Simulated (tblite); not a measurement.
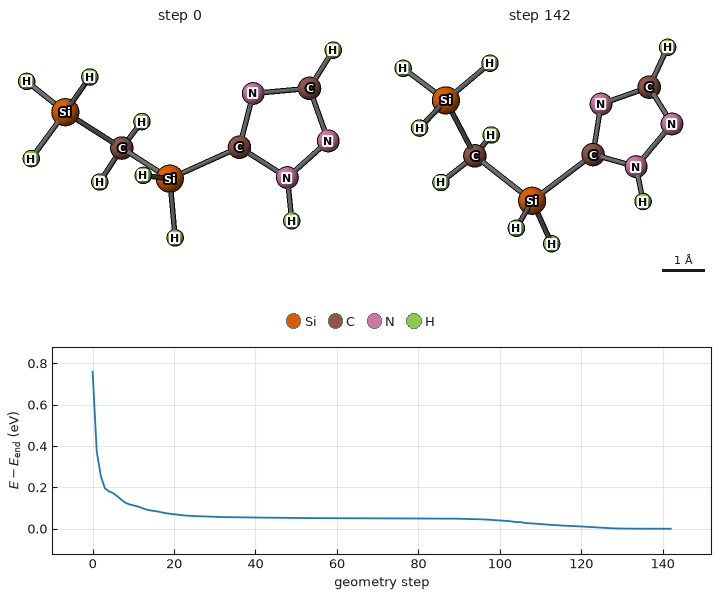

First and last geometry of a relaxation of C₃H₉N₃Si₂, with the history of the run. A ball-and-stick model, seen face on.

All numbers below come from GFN2-xTB geometry optimisation, gas phase in tblite 0.8.0. 

What do the curves and the structures tell?

Answer. It converged. The energy falls by 0.759 eV in 142 geometry steps. The atom that moves furthest after the best rigid fit is an H atom (1.46 Å). By element the largest moves are H 1.46 Å, N 0.93 Å, Si 0.79 Å, C 0.49 Å. Among the contacts that change: C–H 1.135 → 1.090 Å, C–Si 1.833 → 1.876 Å, C–Si 1.867 → 1.906 Å, H–N 1.044 → 1.007 Å. Bond angles that change, for instance: N–C–N 104.4° → 114.0°, C–N–N 112.2° → 103.1°, Si–C–Si 106.3° → 115.4°. Among other motions, torsion angles change about C–Si by about 65°, C–Si by about 45°.

The GFN2-xTB geometry optimisation behind this (17 atoms in its input) took 2.5 s on one thread of Intel Xeon at 2.5 GHz, with a peak memory of 0.18 GiB. The host was shared, so the time is rough.
